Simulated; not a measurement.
**RbFeF4: one candidate structure**

Aim: relax RbFeF4 from this start, zircon type (I4_1/amd, No. 141), and see where it ends.

Method: DFT PBEsol, scalar-relativistic, plane waves, PAW.

## Step 1: Starting point

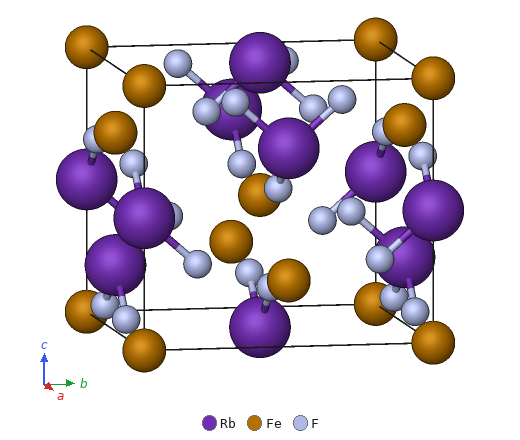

Start, viewed slightly off an axis; rubidium purple, iron orange, fluorine light blue. Atoms on the faces are drawn again on the opposite ones. The cell drawn here is the conventional one.

As a file:

```cif
data_structure
_symmetry_space_group_name_H-M 'I4_1/amd:1'
_symmetry_Int_Tables_number 141
_cell_length_a 7.5710
_cell_length_b 7.5710
_cell_length_c 6.8560
_cell_angle_alpha 90.000
_cell_angle_beta 90.000
_cell_angle_gamma 90.000
_cell_volume 392.99
loop_
_atom_site_label
_atom_site_type_symbol
_atom_site_symmetry_multiplicity
_atom_site_Wyckoff_symbol
_atom_site_fract_x
_atom_site_fract_y
_atom_site_fract_z
_atom_site_occupancy
Rb1 Rb 4 b 0.50000 0.00000 0.25000 1
Fe1 Fe 4 a 0.00000 0.50000 0.25000 1
F1 F 16 h 0.50000 0.31570 0.82110 1
```

## Step 2: Probe: one point at the start

input.yaml

```yaml
crystal:
  lattice:
    - [-3.785485974, 3.785485974, 3.4280232127]
    - [3.785485974, -3.785485974, 3.4280232127]
    - [3.785485974, 3.785485974, -3.4280232127]
  atoms:
    - { symbol: Rb, position: [0.25, 0.75, 0.5] }
    - { symbol: Rb, position: [0.5, 0.5, 0.0] }
    - { symbol: Fe, position: [0.75, 0.25, 0.5], spin: 4.0 }
    - { symbol: Fe, position: [0.0, 0.0, 0.0], spin: 4.0 }
    - { symbol: F, position: [0.1368, 0.3211, 0.8157] }
    - { symbol: F, position: [0.0711, 0.7554, 0.6843] }
    - { symbol: F, position: [0.5054, 0.3211, 0.1843] }
    - { symbol: F, position: [0.0711, 0.3868, 0.3157] }
    - { symbol: F, position: [0.6132, 0.9289, 0.6843] }
    - { symbol: F, position: [0.6789, 0.8632, 0.1843] }
    - { symbol: F, position: [0.2446, 0.9289, 0.3157] }
    - { symbol: F, position: [0.6789, 0.4946, 0.8157] }
basis:
  ecutwfc: 420
kpoints:
  mp_grid: { grid: [4, 4, 4] }
hamiltonian:
  xc: pbesol
scf:
  occupations: { method: gaussian, width: 0.1 }
  lower_state_search: "off"
output:
  forces: true
  stress: true
  eigenvalues: true
  populations: true
magnetization:
  spin_polarized: true
```

Command:

```sh
$ dft run input.yaml --threads 1 --pin off --max-ram 2560MiB --backend cpu --events-out ev --progress --plain --runs-dir out
```

The program printed, cut to the lines that bear on the results:

```text
[...]
SCF converged after 23 iterations
an eigenvalue changed by more than its tolerance at an iteration that met the thresholds in force, so the SCF went on 2 times, its first undamped step at iteration 21: the last check found none over its tolerance
Magnetization: 9.5633 μB (57.7817 up, 48.2183 down)
Absolute magnetization: 9.6051 μB (∫|ρ↑−ρ↓|, with the PAW one-centre terms)
Spin contamination: 0.0647 ħ² per cell (⟨S²⟩ above its minimum at these occupations)
[...]
Free energy (F): -21714.198207 eV
[...]
E sigma→0 (E₀):  -21714.181262 eV
Entropy (-TS):   -0.033890 eV (-2.824 meV/atom)
Fermi energy:    3.665923 eV
[...]
--- Forces (eV/Å), atoms counted from 1 ---
  atom   1  Rb     0.00000000    -0.00000000     0.00000000
  atom   2  Rb     0.00000000    -0.00000000     0.00000000
  atom   3  Fe     0.00000000     0.00000000     0.00000000
  atom   4  Fe     0.00000000     0.00000000     0.00000000
  atom   5  F      0.00000000    -7.49408733    -6.96727494
  atom   6  F      7.49408733     0.00000000    -6.96727494
  atom   7  F     -0.00000000     7.49408733    -6.96727494
  atom   8  F     -7.49408733    -0.00000000    -6.96727494
[...]
--- Stress (GPa, compression-positive) ---
       17.254919       0.000000       0.000000
        0.000000      17.254919      -0.000000
        0.000000       0.000000      43.058864
  P = ⅓ Tr σ = 25.8562 GPa (258.562 kbar)
--- Band table (eV; the first three rows and the last of 26) ---
[...]
--- Löwdin populations: 12 sites ---
  site symbol       q [e]    m [muB]
     0     Rb      7.7387     0.2276
     1     Rb      7.7387     0.2276
     2     Fe     14.5700     3.8769
     3     Fe     14.5700     3.8769
     4      F      7.5838     0.1638
     5      F      7.5838     0.1638
     6      F      7.5838     0.1638
     7      F      7.5838     0.1638
     8      F      7.5838     0.1638
     9      F      7.5838     0.1638
    10      F      7.5838     0.1638
    11      F      7.5838     0.1638
  spilling = 0.006716 (of n_electrons = 106.000000)
```

It took 63 s on 1 thread of Arm Neoverse V1, shared host; peak memory 0.67 GiB.

By site:

```
atom  moment in the atom's sphere (μB)  Löwdin electrons
 Rb1                              0.14              7.74
 Rb2                              0.14              7.74
 Fe3                              3.74             14.57
 Fe4                              3.74             14.57
  F5                              0.15              7.58
  F6                              0.15              7.58
  F7                              0.15              7.58
  F8                              0.15              7.58
  F9                              0.15              7.58
 F10                              0.15              7.58
 F11                              0.15              7.58
 F12                              0.15              7.58
```

The Löwdin counts miss 0.71 of the 106 electrons, which the atomic orbitals do not span, so they are no charges.

Read-out: pressure 25.9 GPa, largest force 10.23 eV/Å, gap on this mesh none (metal). With stress or forces this large, a rough relaxation on a coarse mesh goes ahead of the careful one.

## Step 3: A loose first relaxation

input.yaml

```yaml
crystal:
  lattice:
    - [-3.785485974, 3.785485974, 3.4280232127]
    - [3.785485974, -3.785485974, 3.4280232127]
    - [3.785485974, 3.785485974, -3.4280232127]
  atoms:
    - { symbol: Rb, position: [0.25, 0.75, 0.5], spin: 0.15 }
    - { symbol: Rb, position: [0.5, 0.5, 0.0], spin: 0.15 }
    - { symbol: Fe, position: [0.75, 0.25, 0.5], spin: 4.11 }
    - { symbol: Fe, position: [0.0, 0.0, 0.0], spin: 4.11 }
    - { symbol: F, position: [0.1368, 0.3211, 0.8157], spin: 0.17 }
    - { symbol: F, position: [0.0711, 0.7554, 0.6843], spin: 0.17 }
    - { symbol: F, position: [0.5054, 0.3211, 0.1843], spin: 0.17 }
    - { symbol: F, position: [0.0711, 0.3868, 0.3157], spin: 0.17 }
    - { symbol: F, position: [0.6132, 0.9289, 0.6843], spin: 0.17 }
    - { symbol: F, position: [0.6789, 0.8632, 0.1843], spin: 0.17 }
    - { symbol: F, position: [0.2446, 0.9289, 0.3157], spin: 0.17 }
    - { symbol: F, position: [0.6789, 0.4946, 0.8157], spin: 0.17 }
basis:
  ecutwfc: 420
kpoints:
  mp_grid: { grid: [4, 4, 4] }
hamiltonian:
  xc: pbesol
scf:
  occupations: { method: gaussian, width: 0.1 }
  lower_state_search: "off"
output:
  forces: true
  stress: true
  eigenvalues: true
  populations: true
magnetization:
  spin_polarized: true
relax:
  adjacent_minimum: "off"
  f_tol: 0.04
  max_steps: 70
  cell: { stress_tol: 0.4 }
```

Command:

```sh
$ dft run input.yaml --threads 1 --pin off --max-ram 2560MiB --backend cpu --events-out ev --progress --plain --runs-dir out
```

The program printed:

```text
Warning: RAYON_NUM_THREADS=1 ignored (pool sized by the plan → 1); use --threads N
Engine: dft, aarch64-unknown-linux-gnu
Pseudopotentials: kind: paw
Pseudopotential: Rb, paw, valence charge 9, recommended cutoff 420 eV (normal), Rb.paw
Pseudopotential: Fe, paw, valence charge 16, recommended cutoff 420 eV (normal), Fe.paw
Pseudopotential: F, paw, valence charge 7, recommended cutoff 420 eV (normal), F.paw
Functional definition: PBEsol
  exchange = pbesol_x
  correlation = pbesol_c
Crystal: 12 atoms, lattice volume = 196.493 Å³
Basis set: ecut = 420 eV, 3883 PW (Γ), exchange–correlation on 90×90×90 points (8 copies of the dense FFT grid, shifted against one another)
Bands: 70, of which v1, the nominal top of the filled ones, is band 53 counted from 1 (52 counted from 0)
Symmetry: 16 space group operations
Space group: I41/amd (ITA 141), of the structure as read, at distance tolerance 5.8e-5 Å
Magnetic group: BNS 141.551 (UNI 1211), of the structure as read, at distance tolerance 5.8e-5 Å
k-points: 13 of 64
Non-local potential: Rb, projectors of the file, l = 0: 3, l = 1: 2, l = 2: 2
Non-local potential: Fe, projectors of the file, l = 0: 3, l = 1: 2, l = 2: 3, l = 3: 1
Non-local potential: F, projectors of the file, l = 0: 2, l = 1: 2, l = 2: 1
PAW form: soft (Blöchl's): semilocal exchange-correlation on the pseudo side does not see the compensation charge
PAW frozen core: Rb, regenerated for the run's functional, and the local potential with it (the file was generated under x = pbe(κ = 0.804, μ = 0.2195149727645171), c = pbe(β = 0.06672455060314922))
PAW frozen core: Fe, regenerated for the run's functional, and the local potential with it (the file was generated under x = pbe(κ = 0.804, μ = 0.2195149727645171), c = pbe(β = 0.06672455060314922))
PAW frozen core: F, regenerated for the run's functional, and the local potential with it (the file was generated under x = pbe(κ = 0.804, μ = 0.2195149727645171), c = pbe(β = 0.06672455060314922))
PAW one-centre angular grid: Rb, 110 points (default); XC on 64 Gauss nodes
PAW one-centre angular grid: Fe, 590 points (default); XC on 64 Gauss nodes
PAW one-centre angular grid: F, 110 points (default); XC on 64 Gauss nodes
Initial density: superposition of atomic densities (chi_scale 0.1, normalization cell, long waves kept (reshape's long-wave potential 0.01 eV rms))
Starting moments: Σ|m| = 9.88 μB on 12 of 12 sites
Initial wavefunctions: pseudopotential atomic-orbital guess
Functional: x = pbesol(κ = 0.804, μ = 0.12345679012345678), c = pbesol(β = 0.046)
SCF iter   1: F=—  HF=-21774.002644 eV  |F-HF|=—  |Δ(HF+E_count)|=         —  Δρ=3.89e-1 (↑1.32e-1 ↓3.89e-1)  dr2=4.84e2  dr2_m=4.38e1  M=1.550 μB ∫|m|=1.726 μB  β_m=0.30  ethr=3.10e-3  ⟨swp⟩=6.8  Hψ=8105  notcnv=0  defer=42
preconditioner: auto → Kerker (q_TF=auto, 2.462 Å⁻¹)  [metal: Δε(μ)=0.057 eV  Ē_g=13.666 eV  σ=0.100 eV  W_gap=0.30  n_scr=46 (ndim 8)  ℏωp=24.6 eV  f_vac=0.134  D(μ)=6.88/eV (n_scr^D=54)]
spin=Collinear: Kerker preconditioning applied to the charge; magnetization (m = ρ↑ − ρ↓) channel mixes plain (no charge-response kernel on spin).
SCF iter   2: F=—  HF=-21729.279002 eV  |F-HF|=—  |Δ(HF+E_count)|=    4.47e1  Δρ=1.65e-1 (↑6.25e-2 ↓1.65e-1)  dr2=7.27e1  dr2_m=8.24e0  M=10.000 μB ∫|m|=10.032 μB  β_m=0.30  ethr=3.10e-3  ⟨swp⟩=4.2  Hψ=5452  notcnv=1  defer=231
preconditioner: auto → Resta (q_TF=auto, 2.462 Å⁻¹)  ε∞=3.9  [insulator: Δε(μ)=1.078 eV  Ē_g=14.525 eV  σ=0.100 eV  W_gap=1.00  n_scr=46 (ndim 8)  ℏωp=24.6 eV  f_vac=0.120  D(μ)=0.00/eV (n_scr^D=0)  ε∞_Penn≈3.9]
spin=Collinear: Resta preconditioning applied to the charge; magnetization (m = ρ↑ − ρ↓) channel mixes plain (no charge-response kernel on spin).
SCF iter   3: F=—  HF=-21717.169051 eV  |F-HF|=—  |Δ(HF+E_count)|=    1.21e1  Δρ=1.09e-1 (↑3.25e-2 ↓1.09e-1)  dr2=2.94e1  dr2_m=5.44e0  M=10.000 μB ∫|m|=10.020 μB  β_m=0.30  ethr=3.10e-3  ⟨swp⟩=3.8  Hψ=4143  notcnv=0  defer=227
[... 43 lines left out ...]
[... 1 line left out ...]
SCF converged after 5 iterations
Magnetization: 6.0001 μB (56.0000 up, 50.0000 down)
Absolute magnetization: 6.2706 μB (∫|ρ↑−ρ↓|, with the PAW one-centre terms)
Spin contamination: 0.0370 ħ² per cell (⟨S²⟩ above its minimum at these occupations)
Per-site moments (μB) at R_I (Å): [(0.0010961744991304756, 1.1614971257665638), (0.0010961744991298298, 1.1614971257665634), (2.3509644730774952, 0.7274334889637484), (2.3509644730774943, 0.7274334889637479), (0.06609788777820519, 0.7274334889637484), (0.06609788777820552, 0.7274334889637479), (0.06609788777820536, 0.7274334889637484), (0.06609788777820522, 0.7274334889637484), (0.0660978877782055, 0.7274334889637484), (0.06609788777820533, 0.7274334889637484), (0.06609788777820536, 0.7274334889637483), (0.06609788777820538, 0.7274334889637484)]
Free energy (F): -21739.888628 eV
Harris-Foulkes:  -21739.888628 eV  (|F-HF|=1.93e-8)
Internal energy: -21739.887243 eV  (E = F + TS)
E sigma→0 (E₀):  -21739.887936 eV
Entropy (-TS):   -0.001385 eV (-0.115 meV/atom)
Fermi energy:    4.490332 eV
--- Per-component energies (eV) ---
  E_band       = -1400.783907
  E_kinetic    = 2712.863290
  E_local      = -14415.518126  (includes V_loc(G=0)·N_el)
  E_nonlocal   = 1383.148049
  E_hartree    = 5740.871469
  E_xc         = -1114.235416
  E_vxc        = -1376.333850  (∫ρ·V_xc dr)
  E_paw        = -9352.099398  (= ΣΔE_a)
  E_vpaw       = -1186.706178  (= ΣTr[D̂ρ^β])
  E_aug_tail   = 0.017466  (compensation charges beyond the density's cutoff)
  E_ewald      = -6695.879863
  E_core_change = 0.945286  (= ΣΔE_core)
  E_smearing   = -0.001385  (= −TS)
  E_closure    = -0.000000  (closes the sum)
  Σ components = -21739.888628   (vs F -21739.888628, Δ=0.00e0)
--- Forces (eV/Å), atoms counted from 1 ---
  atom   1  Rb    -0.00000000     0.00000000     0.00000000
  atom   2  Rb     0.00000000     0.00000000     0.00000000
  atom   3  Fe    -0.00000000    -0.00000000     0.00000000
  atom   4  Fe     0.00000000    -0.00000000     0.00000000
  atom   5  F      0.00000000     0.00129713    -0.02139855
  atom   6  F     -0.00129713    -0.00000000    -0.02139855
  atom   7  F     -0.00000000    -0.00129713    -0.02139855
  atom   8  F      0.00129713     0.00000000    -0.02139855
  atom   9  F      0.00000000    -0.00129713     0.02139855
  atom  10  F     -0.00129713    -0.00000000     0.02139855
  atom  11  F     -0.00000000     0.00129713     0.02139855
  atom  12  F      0.00129713    -0.00000000     0.02139855
  max |Σ_I F_I| component: 6.94e-18 eV/Å
--- Stress (GPa, compression-positive) ---
        0.065350       0.000000       0.000000
        0.000000       0.065350      -0.000000
       -0.000000       0.000000       0.270312
  P = ⅓ Tr σ = 0.1337 GPa (1.337 kbar)
--- Band table (eV; the first three rows and the last of 26) ---
[... 4 lines left out ...]
--- Relaxed structure (31 steps of the walk, 30 accepted, 7 SCFs on fresh bases) ---
  F+E_penalty+E_count = -21739.88862817 eV   max|allowed force component| = 2.140e-2 eV/Å   (the final SCF, on the basis selected at the relaxed cell)
  cell:  # Å, volume = 201.5195 Å³
    - [-3.0681537189375803, 3.0681537189375803, 5.351837871038749]
    - [3.0681537189375803, -3.0681537189375803, 5.351837871038749]
    - [3.0681537189375803, 3.0681537189375803, -5.351837871038749]
  atoms:
    - { symbol: Rb, position: [0.25, 0.75, 0.5] }
    - { symbol: Rb, position: [0.5, 0.5, 1.1933762489283326e-18] }
    - { symbol: Fe, position: [0.75, 0.25, 0.5] }
    - { symbol: Fe, position: [2.3900405624065238e-18, 1.4257925532724296e-18, 1.1933762489283328e-18] }
    - { symbol: F, position: [0.05314493163245024, 0.26736120450772627, 0.7857837271247239] }
    - { symbol: F, position: [0.0173612045077262, 0.7315774773830024, 0.7142162728752762] }
    - { symbol: F, position: [0.4815774773830023, 0.2673612045077262, 0.2142162728752761] }
    - { symbol: F, position: [0.017361204507726213, 0.3031449316324501, 0.2857837271247239] }
    - { symbol: F, position: [0.6968550683675498, 0.9826387954922737, 0.7142162728752761] }
    - { symbol: F, position: [0.7326387954922736, 0.9468550683675496, 0.2142162728752761] }
    - { symbol: F, position: [0.2684225226169979, 0.982638795492274, 0.28578372712472394] }
    - { symbol: F, position: [0.7326387954922737, 0.5184225226169976, 0.7857837271247239] }
--- Löwdin populations: 12 sites ---
  site symbol       q [e]    m [muB]
     0     Rb      8.1586     0.0002
     1     Rb      8.1586     0.0002
     2     Fe     14.7138     2.6090
     3     Fe     14.7138     2.6090
     4      F      7.4904     0.0930
     5      F      7.4904     0.0930
     6      F      7.4904     0.0930
     7      F      7.4904     0.0930
     8      F      7.4904     0.0930
     9      F      7.4904     0.0930
    10      F      7.4904     0.0930
    11      F      7.4904     0.0930
  spilling = 0.003130 (of n_electrons = 106.000000)
```

Wall time 20 min (1 thread of Arm Neoverse V1, shared host); peak memory 0.75 GiB.

Relaxation path:

```
step  E - E(step 1) (eV/cell)  largest force component (eV/Å)  pressure (GPa)  volume (Å³)
   1                   0.0000                          7.4940           25.86       196.49
   2                 -12.5153                          4.4115            8.08       196.87
   3                 -20.2295                          2.7269            5.57       185.80
   4                 -22.9668                          0.5567            8.86       184.67
   5                 -23.6933                          0.7618            1.95       198.57
   6                 -23.7697                          1.4522            3.72       216.56
   7                 -24.1650                          0.3625           -0.38       213.67
   8                 -24.3100                          0.1097           -0.12       219.28
   9                 -24.3560                          0.2306            0.06       225.86
  10                 -24.3743                          0.0343           -0.16       223.70
  11                 -24.3806                          0.0269            0.18       222.43
  12                 -24.5844                          0.0279            1.76       222.43
  13                 -24.6216                          0.0172            0.73       229.96
  14                 -24.6148                          0.0053           -0.07       236.68
  15                 -24.7007                          0.0055            0.17       236.68
  16                 -24.7256                          0.0104           -0.11       239.05
  17                 -24.7466                          0.0499           -0.39       238.57
  18                 -24.7638                          0.0307           -0.21       235.59
  19                 -24.7869                          0.0187            0.04       229.40
  20                 -24.8572                          0.0216            0.58       229.40
  21                 -24.9600                          0.2528           -0.29       225.01
  22                 -25.0449                          0.3058            0.86       221.97
  23                 -25.1295                          0.0731           -0.52       214.71
  24                 -25.1977                          0.1439            0.21       201.85
  25                 -25.1961                          0.1671           -0.08       200.74
  26                 -25.2060                          0.0021            0.02       200.98
  27                 -25.3782                          0.0061            1.02       200.98
  28                 -25.4505                          0.0308            0.80       201.24
  29                 -25.5458                          0.0297            0.41       198.74
  30                 -25.5749                          0.0066           -0.32       200.61
  31                 -25.5867                          0.0159            0.12       197.93
  32                 -25.6436                          0.0174            0.51       197.93
  33                 -25.6732                          0.0137            0.43       197.92
  34                 -25.6655                          0.0752           -0.33       200.81
  35                 -25.6685                          0.0140           -0.03       200.24
  36                 -25.6860                          0.0137            0.13       200.24
  37                 -25.6847                          0.0215            0.11       201.52
  38                 -25.6904                          0.0214            0.13       201.52
```

Step 1 is the start. Steps 12, 15, 20, 27, 32, 36, 38 each repeat the geometry before them on a plane-wave basis chosen anew, so the energy can jump there without any move. Step 25 was tried and not accepted. The walk judges its steps with a correction for the finite basis (Pulay term) that this column leaves out, so accepted steps can climb here and lower ones be refused.

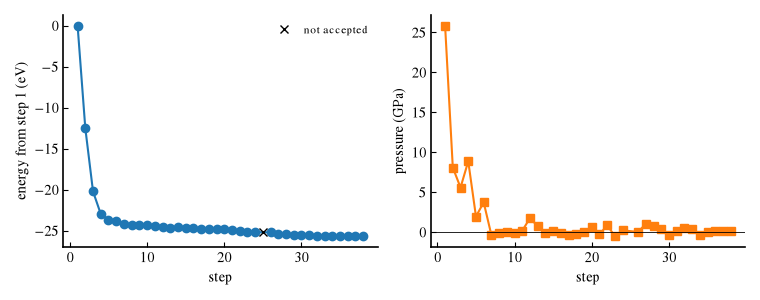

Energy and pressure along the relaxation.

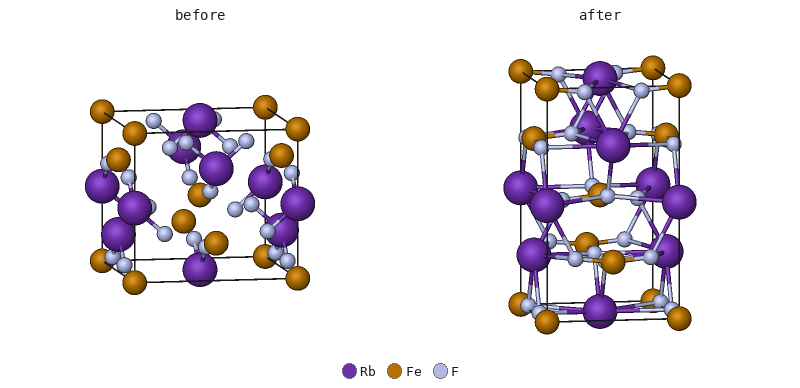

Before and after, at one scale.

Lengths and angles in the start's conventional setting:

|  | before | after | change |
| --- | --- | --- | --- |
| a (Å) | 7.571 | 6.136 | -18.9 % |
| b (Å) | 7.571 | 6.136 | -18.9 % |
| c (Å) | 6.856 | 10.704 | +56.1 % |
| volume (Å³/atom) | 16.37 | 16.79 | +2.6 % |
| shortest distance (Å) | 1.858 | 1.763 | -5.1 % |
| space group (0.01 Å) | I4_1/amd | I4_1/amd | same |

The run keeps the 16 symmetry operations of the start, so it could not have lowered the symmetry.

By site:

```
atom  moment in the atom's sphere (μB)  Löwdin electrons
 Rb1                              0.00              8.16
 Rb2                              0.00              8.16
 Fe3                              2.35             14.71
 Fe4                              2.35             14.71
  F5                              0.07              7.49
  F6                              0.07              7.49
  F7                              0.07              7.49
  F8                              0.07              7.49
  F9                              0.07              7.49
 F10                              0.07              7.49
 F11                              0.07              7.49
 F12                              0.07              7.49
```

The Löwdin counts miss 0.33 of the 106 electrons, which the atomic orbitals do not span, so they are no charges.

(Continued in part 2 of 2.)
